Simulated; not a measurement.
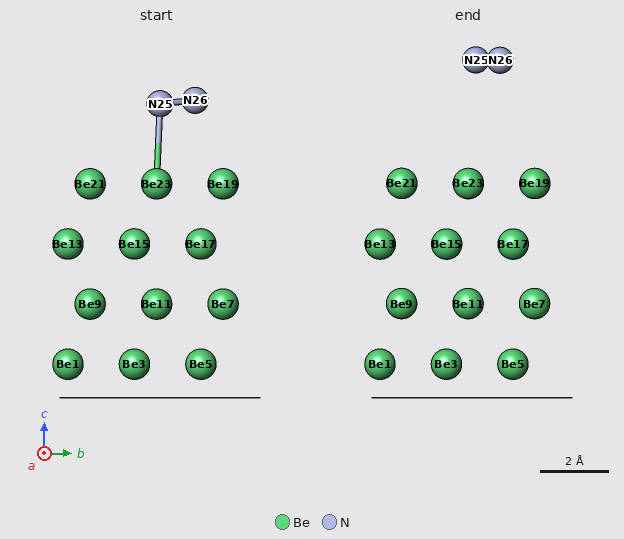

The structure of a slab of composition Be₁₂N before (left) and after (right) a constrained relaxation, at one scale.

A ball-and-stick model of the cell of the calculation, outlined in the plane, without the vacuum (origin shifted), seen along the a axis.

It is N2 on Be(0001), set down by a guess. The run was meant to prepare an end point of a later path (dissociation) calculation, from a guessed geometry; whether the relaxed structure still is that end point isn't judged here. 6 atoms are held fixed.

All numbers below come from an electronic-structure code, DFT PBE-D3(BJ), scalar-relativistic, plane waves, PAW. Set-up: plane-wave cutoff 420 eV; k-point mesh 4 × 3 × 1; occupations fermi dirac; smearing width 0.1 eV; no spin polarisation; atoms relaxed in a fixed cell; force threshold 0.03 eV/Å; at most 60 steps.

Describe what moved and what it gained.

After 12 accepted moves (17 points after the start) the energy has fallen by 0.674 eV per cell of the calculation. The largest force component goes from 4.5 to 0.018 eV/Å. The line search rejected the trial steps at points 8, 12, 13 of the run, counted from 0. 2 steps only repeated the SCF at the same geometry. The forces were under the threshold at step 10 (counted from 0), but the run went on from there. The largest move is that of an N atom, 1.33 Å at 10° to the normal (+c side). Largest moves by element: N 1.33 Å, Be 0.02 Å. The cell stays as it was. Near-neighbour distances that change, for instance: Be–N 2.395 → 3.710 Å, N–N 1.154 → 1.102 Å.

Limits of the set-up: the periodic images lie only 4.6 Å apart, so the values are limited by the cell's size.

Time and hardware: a run of the PBE-D3(BJ) relaxation behind this (26 atoms in its input) took 1.7 min of wall time on one thread of Intel Xeon 6975P-C (Granite Rapids). Launch command: `dft run input.yaml --threads 1 --pin off --max-ram 3072MiB --backend cpu --events-out ev --progress --plain --runs-dir out`. The host was shared with other jobs. The program was a development build.
